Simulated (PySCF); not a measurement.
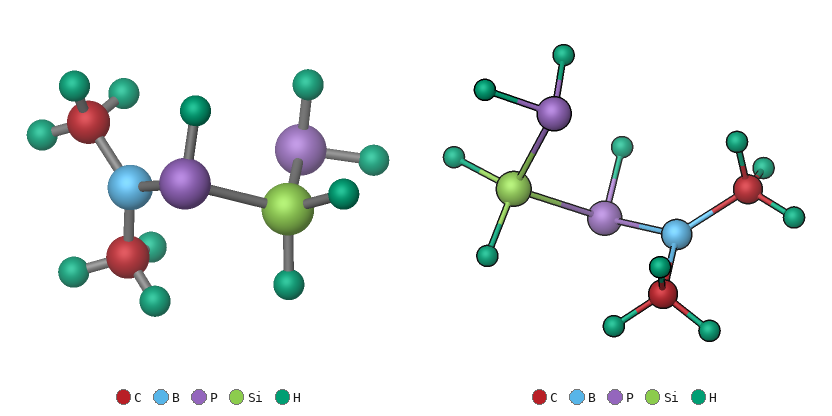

Both panels show the same species.

The computed structure is the end point of a PBE0-D3(BJ)/def2-SVP optimisation. No frequency run is at hand to confirm it as a minimum.

Description:

It has 17 atoms: 2 carbon, 11 hydrogen, 1 boron, 2 phosphorus and 1 silicon (C₂H₁₁BP₂Si). Its SMILES string is `CB(C)P[SiH2]P`. It has no ring. Among its groups: Si–H bond. The point group is C1. Coordination: 2 C tetrahedral; 1 B trigonal planar; 2 P trigonal pyramidal; 1 Si tetrahedral.

Time and hardware: the PBE0-D3(BJ)/def2-SVP geometry optimisation behind this (17 atoms in its input) took 78 s of wall time on one thread of Arm Neoverse V2, with a peak memory of 0.59 GiB. The host was shared with other jobs.
